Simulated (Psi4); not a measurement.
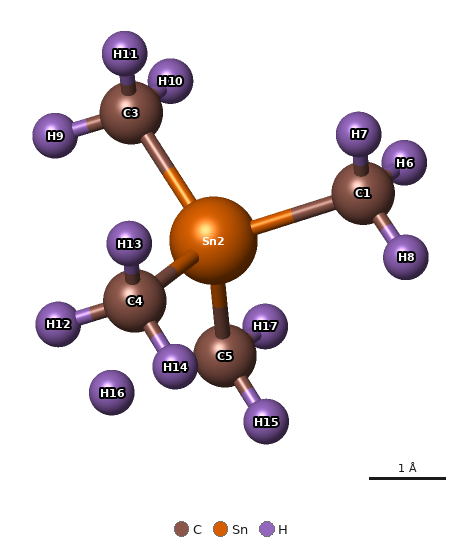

The structure (ball-and-stick view, seen at a tilt; atoms are numbered from 1 in the order of the input). Sticks mark near contacts.

# Single-point calculation of C4H12Sn

System: C4H12Sn.
Method: HF/def2-SVP, RHF, core potentials def2 (Psi4 1.11).

Input (input.in)
```
memory 1600 MB

molecule mol {
  C     -0.561775     1.054804    -2.413419
  Sn    -0.111195     0.207684    -0.492049
  C      1.972965     0.489024    -0.056789
  C     -0.561095    -1.892206    -0.512079
  C     -1.294825     1.179244     1.013751
  H     -0.342385     2.123614    -2.418429
  H      0.035535     0.574154    -3.189769
  H     -1.617425     0.915964    -2.651779
  H      2.217515     0.065964     0.918771
  H      2.218435     1.552094    -0.045579
  H      2.588805    -0.001516    -0.812189
  H     -0.325175    -2.340596     0.454251
  H      0.023235    -2.398786    -1.281789
  H     -1.620435    -2.051466    -0.719339
  H     -2.357705     1.040044     0.810241
  H     -0.961290     0.556140     2.489990
  H     -1.082165     2.249264     1.032471
  units angstrom
  symmetry c1
}

set reference rhf

energy_value, wavefunction = energy("hf/def2-SVP", return_wfn=True)
print_variables()
```

Machine: 1 thread of Intel Xeon (Granite Rapids), 32 GiB of memory available, shared host.

Launch command:
```bash
psi4 input.in input.out -n 1
```

What the program printed
```
Psi4 1.11 release

   => Loading Basis Set <=

    Name: DEF2-SVP
    Role: ORBITAL
    Keyword: BASIS

    !!!  WARNING: ECP capability is in beta. Please check occupations closely.  !!!

         ---------------------------------------------------------
                                   SCF
                              RHF Reference
                        1 Threads,   1525 MiB Core
         ---------------------------------------------------------

  ==> Geometry <==

    Molecular point group: c1
    Full point group: C1

    Geometry (in Angstrom), charge = 0, multiplicity = 1:

       Center              X                  Y                   Z               Mass
    ------------   -----------------  -----------------  -----------------  -----------------
         C           -0.451206434725     0.848272227148    -1.924098973131    12.000000000000
         SN          -0.000626434725     0.001152227148    -0.002728973131   119.902201630000
         C            2.083533565275     0.282492227148     0.432531026869    12.000000000000
         C           -0.450526434725    -2.098737772852    -0.022758973131    12.000000000000
         C           -1.184256434725     0.972712227148     1.503071026869    12.000000000000
         H           -0.231816434725     1.917082227148    -1.929108973131     1.007825032230
         H            0.146103565275     0.367622227148    -2.700448973131     1.007825032230
         H           -1.506856434725     0.709432227148    -2.162458973131     1.007825032230
         H            2.328083565275    -0.140567772852     1.408091026869     1.007825032230
         H            2.329003565275     1.345562227148     0.443741026869     1.007825032230
         H            2.699373565275    -0.208047772852    -0.322868973131     1.007825032230
         H           -0.214606434725    -2.547127772852     0.943571026869     1.007825032230
         H            0.133803565275    -2.605317772852    -0.792468973131     1.007825032230
         H           -1.509866434725    -2.257997772852    -0.230018973131     1.007825032230
         H           -2.247136434725     0.833512227148     1.299561026869     1.007825032230
         H           -0.850721434725     0.349608227148     2.979310026869     1.007825032230
         H           -0.971596434725     2.042732227148     1.521791026869     1.007825032230

  Running in c1 symmetry.

  Rotational constants: A =      0.08140  B =      0.08033  C =      0.08017 [cm^-1]
  Rotational constants: A =   2440.22635  B =   2408.17429  C =   2403.30045 [MHz]
  Nuclear repulsion =  286.517531364710806

  Charge       = 0
  Multiplicity = 1
  Electrons    = 58
  Nalpha       = 29
  Nbeta        = 29

  ==> Algorithm <==

  SCF Algorithm Type is DF.
  DIIS enabled.
  MOM disabled.
  Fractional occupation disabled.
  Guess Type is SAD.
  Energy threshold   = 1.00e-06
  Density threshold  = 1.00e-06
  Integral threshold = 1.00e-12

  ==> Primary Basis <==

  Basis Set: DEF2-SVP
    Blend: DEF2-SVP
    Number of shells: 70
    Number of basis functions: 142
    Number of Cartesian functions: 148
    Spherical Harmonics?: true
    Max angular momentum: 2

  Core potential: DEF2-SVP
    Number of shells: 4
    Number of ECP primitives: 18
    Number of ECP core electrons: 28
    Max angular momentum: 3

   => Loading Basis Set <=

    Name: (DEF2-SVP AUX)
    Role: JKFIT
    Keyword: DF_BASIS_SCF

  ==> Integral Setup <==

  DFHelper Memory: AOs need 0.115 GiB; user supplied 1.118 GiB.
  SCF_SUBTYPE=INCORE selected. In-core MEM_DF algorithm will be used.
  Using in-core AOs.

  ==> MemDFJK: Density-Fitted J/K Matrices <==

    J tasked:                   Yes
    K tasked:                   Yes
    wK tasked:                   No
    Memory [MiB]:              1144
    Algorithm:                 Core
    Schwarz Cutoff:           1E-12
    Mask sparsity (%):       3.9476
    Fitting Condition:        1E-10

   => Auxiliary Basis Set <=

  Basis Set: (DEF2-SVP AUX)
    Blend: DEF2-UNIVERSAL-JKFIT
    Number of shells: 218
    Number of basis functions: 734
    Number of Cartesian functions: 905
    Spherical Harmonics?: true
    Max angular momentum: 5

  Minimum eigenvalue in the overlap matrix is 7.7722479204E-03.
  Reciprocal condition number of the overlap matrix is 1.4174885280E-03.
    Using symmetric orthogonalization.

  ==> Pre-Iterations <==

  SCF Guess: Superposition of Atomic Densities via on-the-fly atomic UHF (no occupation information).

   -------------------------
    Irrep   Nso     Nmo
   -------------------------
     A        142     142
   -------------------------
    Total     142     142
   -------------------------

  ==> Iterations <==

                           Total Energy        Delta E     RMS |[F,P]|

   @DF-RHF iter SAD:  -368.88835020149764   -3.68888e+02   0.00000e+00
   @DF-RHF iter   1:  -371.31463621328993   -2.42629e+00   4.65822e-03 DIIS/ADIIS
   @DF-RHF iter   2:  -371.54338679994180   -2.28751e-01   2.11679e-03 DIIS/ADIIS
   @DF-RHF iter   3:  -371.59221040023021   -4.88236e-02   3.10541e-04 DIIS/ADIIS
   @DF-RHF iter   4:  -371.59475950016946   -2.54910e-03   1.06107e-04 DIIS/ADIIS
   @DF-RHF iter   5:  -371.59494541573582   -1.85916e-04   2.72472e-05 DIIS
   @DF-RHF iter   6:  -371.59496568527078   -2.02695e-05   7.11889e-06 DIIS
   @DF-RHF iter   7:  -371.59496725010683   -1.56484e-06   2.37893e-06 DIIS
   @DF-RHF iter   8:  -371.59496745028974   -2.00183e-07   5.09942e-07 DIIS
  Energy and wave function converged.

  ==> Post-Iterations <==

    Orbital Energies [Eh]
    ---------------------

    Doubly Occupied:

       1A    -11.261094     2A    -11.216077     3A    -11.212235
       4A    -11.212199     5A     -5.835895     6A     -4.025668
       7A     -4.025180     8A     -4.025145     9A     -1.297151
      10A     -1.296621    11A     -1.296362    12A     -1.289794
      13A     -1.289445    14A     -0.932946    15A     -0.904443
      16A     -0.902107    17A     -0.880681    18A     -0.592047
      19A     -0.564052    20A     -0.557328    21A     -0.551241
      22A     -0.550513    23A     -0.544307    24A     -0.540192
      25A     -0.538295    26A     -0.450603    27A     -0.390740
      28A     -0.386342    29A     -0.378201

    Virtual:

      30A      0.119041    31A      0.157000    32A      0.175544
      33A      0.183955    34A      0.196701    35A      0.235985
      36A      0.237078    37A      0.255844    38A      0.275968
      39A      0.278063    40A      0.278186    41A      0.279749
      42A      0.283967    43A      0.287354    44A      0.291559
      45A      0.292568    46A      0.437585    47A      0.472672
      48A      0.479583    49A      0.481800    50A      0.482559
      51A      0.492669    52A      0.625488    53A      0.647799
      54A      0.651194    55A      0.699633    56A      0.731233
      57A      0.732269    58A      0.765734    59A      0.800281
      60A      0.801592    61A      0.811085    62A      0.814651
      63A      0.823812    64A      0.855183    65A      0.863783
      66A      0.871784    67A      0.882037    68A      0.905439
      69A      0.914853    70A      0.915271    71A      0.926546
      72A      0.936755    73A      0.967316    74A      0.973947
      75A      0.978958    76A      0.997062    77A      1.003911
      78A      1.003933    79A      1.102399    80A      1.165393
      81A      1.168922    82A      1.199743    83A      1.418716
      84A      1.434049    85A      1.436029    86A      1.549537
      87A      1.549862    88A      1.591789    89A      1.599686
      90A      1.634158    91A      1.689851    92A      1.729437
      93A      1.811157    94A      1.814905    95A      1.815049
      96A      1.895977    97A      1.982843    98A      1.994267
      99A      2.014973   100A      2.017319   101A      2.029558
     102A      2.035626   103A      2.038817   104A      2.046918
     105A      2.101053   106A      2.101370   107A      2.146973
     108A      2.243567   109A      2.259944   110A      2.269365
     111A      2.271692   112A      2.279525   113A      2.312132
     114A      2.312265   115A      2.350169   116A      2.512142
     117A      2.529649   118A      2.547393   119A      2.550853
     120A      2.575327   121A      2.711784   122A      2.752823
     123A      2.757452   124A      2.774149   125A      2.779481
     126A      2.779556   127A      2.785709   128A      3.043859
     129A      3.053355   130A      3.054909   131A      3.135436
     132A      3.267666   133A      3.276100   134A      3.283913
     135A      3.285149   136A      3.307478   137A      3.322821
     138A      3.324044   139A     15.968637   140A     15.979780
     141A     15.981178   142A     52.583574

    Final Occupation by Irrep:
              A
    DOCC [    29 ]
    NA   [    29 ]
    NB   [    29 ]

  @DF-RHF Final Energy:  -371.59496745028974

   => Energetics <=

    Nuclear Repulsion Energy =            286.5175313647108055
    One-Electron Energy =               -1158.3311190375716251
    Two-Electron Energy =                 500.2186202225711327
    Total Energy =                       -371.5949674502897437

Computation Completed

Properties will be evaluated at   0.000000,   0.000000,   0.000000 [a0]

Properties computed using the SCF density matrix

 Multipole Moments:

 ------------------------------------------------------------------------------------
     Multipole            Electronic (a.u.)      Nuclear  (a.u.)        Total (a.u.)
 ------------------------------------------------------------------------------------

 L = 1.  Multiply by 2.5417464519 to convert [e a0] to [Debye]
 Dipole X            :         -0.1542400            0.1422053           -0.0120347
 Dipole Y            :          0.3353219           -0.2640417            0.0712803
 Dipole Z            :         -0.9448994            0.6257234           -0.3191760
 Magnitude           :                                                    0.3272599

 ------------------------------------------------------------------------------------

	total time  =          2 seconds =       0.03 minutes

  Variable Map:
  ----------------------------------------------------------------------------
  "CURRENT ENERGY"           =>    -371.594967450290
  "CURRENT REFERENCE ENERGY" =>    -371.594967450290
  "DD SOLVATION ENERGY"      =>       0.000000000000
  "HF KINETIC ENERGY"        =>     239.680882882536
  "HF POTENTIAL ENERGY"      =>    -611.275850332826
  "HF TOTAL ENERGY"          =>    -371.594967450290
  "HF VIRIAL RATIO"          =>       2.550373826153
  "NUCLEAR REPULSION ENERGY" =>     286.517531364711
  "ONE-ELECTRON ENERGY"      =>   -1158.331119037572
  "PCM POLARIZATION ENERGY"  =>       0.000000000000
  "PE ENERGY"                =>       0.000000000000
  "SCF ITERATION ENERGY"     =>    -371.594967450290
  "SCF ITERATIONS"           =>       8.000000000000
  "SCF TOTAL ENERGY"         =>    -371.594967450290
  "TWO-ELECTRON ENERGY"      =>     500.218620222571

  Array Variable Map:
  ----------------------------------------------------------------------------
  "CURRENT DIPOLE"           =>      -0.012034731933 ... -0.319176013040 1 by 3
  "SCF DIPOLE"               =>      -0.012034731933 ... -0.319176013040 1 by 3
  "SCF TOTAL ENERGIES"       =>    -368.888350201498 ... -371.594967450290 1 by 9

    Psi4 run time: 0:00:02.33
```

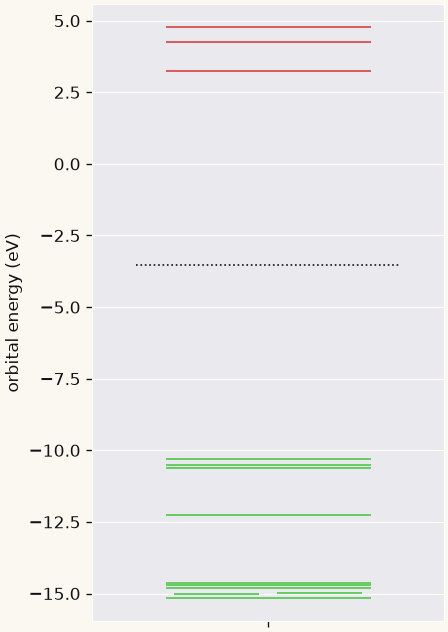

Orbital energies near the frontier; the dotted line parts filled from empty levels, and levels within 0.02 eV of each other stand side by side. Highest filled −10.29 eV, lowest empty 3.24 eV, 13.53 eV apart.

Summary

```json
{"quantity": "outcome", "value": "converged"}
{"quantity": "total energy", "value": "−371.594967 hartree"}
{"quantity": "basis functions", "value": "142"}
{"quantity": "HOMO", "value": "−10.29 eV"}
{"quantity": "LUMO", "value": "3.24 eV"}
{"quantity": "dipole moment", "value": "0.83 D"}
{"quantity": "wall time", "value": "3.3 s"}
{"quantity": "peak memory", "value": "0.33 GiB"}
```
